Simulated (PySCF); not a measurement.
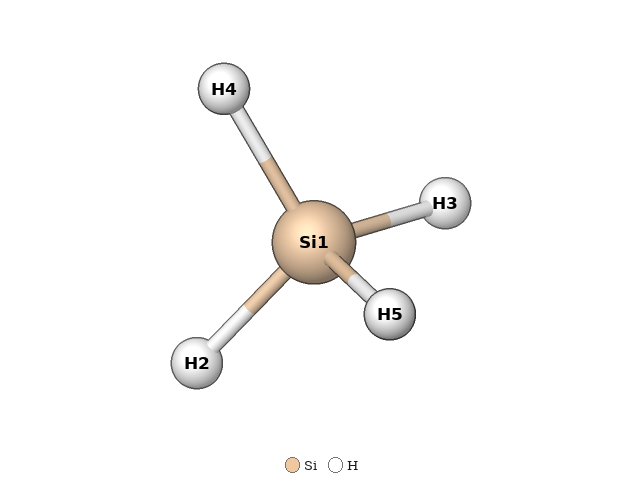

Computed geometry: GFN2-xTB optimisation. No frequency run is at hand to confirm it as a minimum. Properties computed with B3LYP/pcJ-1 indirect spin-spin coupling, non-relativistic, gas phase (PySCF 2.14.0). Isotopes: 1H, 29Si.

Give the spin–spin coupling constants of these pairs, with the number of bonds between them: Si1/H5, Si1/H3, Si1/H2, Si1/H4, H2/H3, H2/H4, H2/H5, H3/H4, H3/H5, H4/H5.

```tsv
pair	bonds apart	J (Hz)
Si1, H5	1	−210.3
Si1, H3	1	−210.3
Si1, H2	1	−210.2
Si1, H4	1	−210.3
H2, H3	2	1.7
H2, H4	2	1.7
H2, H5	2	1.7
H3, H4	2	1.7
H3, H5	2	1.8
H4, H5	2	1.7
```

The geometry is semi-empirical. Around Si such bond lengths and angles can be off by a tenth of an ångström or more and by several degrees, and values that hang on the shape move with them.

Timing: the B3LYP/pcJ-1 indirect spin-spin coupling run behind this (5 atoms in its input) took 1.7 s on one thread (processor not recorded).
